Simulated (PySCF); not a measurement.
**Atomic calculation for Ag²⁺**

- system: Ag²⁺, configuration 1s2 2s2 2p6 3s2 3p6 3d10 4s2 4p6 4d9, multiplicity 2.
- method: unrestricted r2SCANh, aug-cc-pVTZ-PP with ECP28, scalar-relativistic core potential (PySCF)

## Key numbers

```
                                                quantity                      value
                                                 outcome                  converged
total energy (valence electrons, under a core potential)        −145.868692 hartree
                                                    ⟨S²⟩                      0.752
                                                    ⟨L²⟩                       6.02
                                          SCF iterations                          7
                                                hardware  1 CPU thread, shared host
                                                CPU time    4.8 s (integrals apart)
```

## Input file
```python
from pyscf import gto, scf, dft, mp, cc
mol = gto.M(atom="Ag 0 0 0", charge=2, spin=1, symmetry="D2h",
            basis="aug-cc-pVTZ-PP",
            ecp="aug-cc-pVTZ-PP")
mf = dft.UKS(mol, xc="HYB_MGGA_XC_R2SCANH")
mf.irrep_nelec = {'Ag': (3, 2), 'B1g': (1, 1), 'B2g': (1, 1), 'B3g': (1, 1), 'B1u': (1, 1), 'B2u': (1, 1), 'B3u': (1, 1)}
mf.kernel()
```

The script is an equivalent of what the driver set up; the driver started from orbitals of its own, so the log can be shorter than this script's would be, and it computed the properties (radii, ⟨L²⟩, response) afterwards. It held the occupations shell by shell, which the script's counts by irreducible representation don't always enforce.

## The program's output (extracts)
```
damping factor = 0
level_shift factor = 0
DIIS = <class 'pyscf.scf.diis.CDIIS'>
diis_start_cycle = 1
diis_space = 10
diis_damp = 0
SCF conv_tol = 1e-09
SCF conv_tol_grad = None
number electrons alpha = 9  beta = 8
XC functionals = HYB_MGGA_XC_R2SCANH
    M. Bursch, H. Neugebauer, S. Ehlert, and S. Grimme.,  J. Chem. Phys. 156, 134105 (2022)
cycle= 1 E= -145.868510607666  delta_E= -0.00549  |g|= 0.0286  |ddm|= 0.0898
cycle= 2 E= -145.868620369867  delta_E= -0.00011  |g|= 0.0182  |ddm|= 0.0202
cycle= 3 E= -145.868687540707  delta_E= -6.72e-05  |g|= 0.00409  |ddm|= 0.0101
cycle= 4 E= -145.868691401124  delta_E= -3.86e-06  |g|= 0.000414  |ddm|= 0.00227
cycle= 5 E= -145.86869156618  delta_E= -1.65e-07  |g|= 8.63e-05  |ddm|= 0.000804
cycle= 6 E= -145.868691574326  delta_E= -8.15e-09  |g|= 5.76e-06  |ddm|= 0.000221
cycle= 7 E= -145.868691574336  delta_E= -1.02e-11  |g|= 6.46e-07  |ddm|= 4.23e-06
converged SCF energy = -145.868691574336  <S^2> = 0.75205685  2S+1 = 2.0020558
```

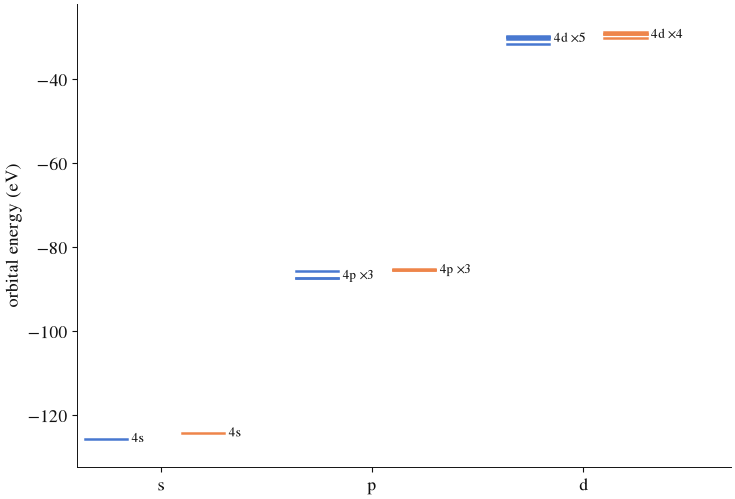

Orbital energies of the mean field, from the top down to −125.6 eV, by angular momentum, α spin at the left of each column and β at the right; ×n counts the orbitals under one label. The highest filled orbital is 4d β at −28.8 eV, the lowest empty one d β at −26.6 eV.
